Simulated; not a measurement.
# States layer by layer in AlCl₃ monolayer

The density of states of AlCl₃ monolayer, projected onto the atoms of each layer (PBE-D3(BJ), 12 × 12 k-points in the plane). Symbols along the top name the layers, the dashed line is the valence edge. The brightest or darkest 1 % of values share one colour.

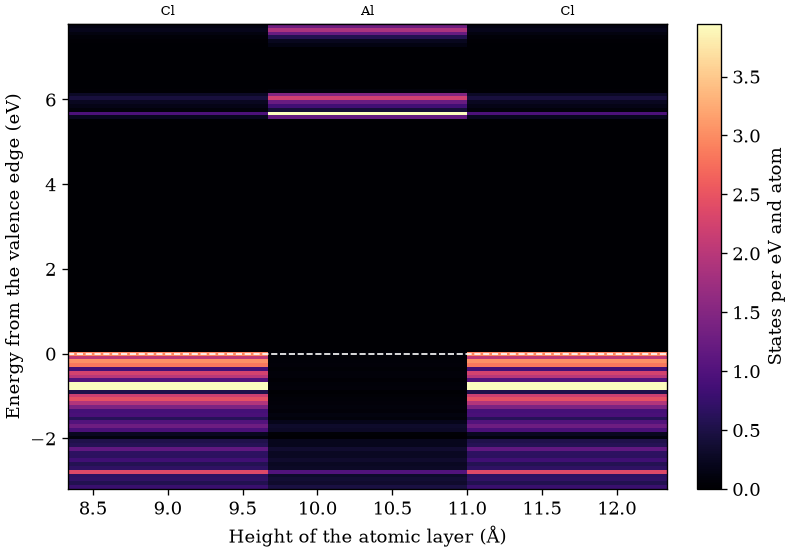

On this mesh of k-points the gap is 5.53 eV, and no layer has states in it. In the top 1 eV of the valence band the Cl layers at 9.0 and 11.7 Å have the most states per atom (2.33 per eV), in the lowest 1 eV of the conduction band the Al layer at 10.3 Å (1.03). The sheet is a model: the run doesn't tell whether it can be made.

Unless a measurement is named, the values are calculated.

The run (SCF, bands and DOS, PBE-D3(BJ), AlCl3, 8 atoms, k-mesh 12×12×1, cutoff 420 eV) took 50 s on 2 threads of Arm Neoverse V1, shared host.
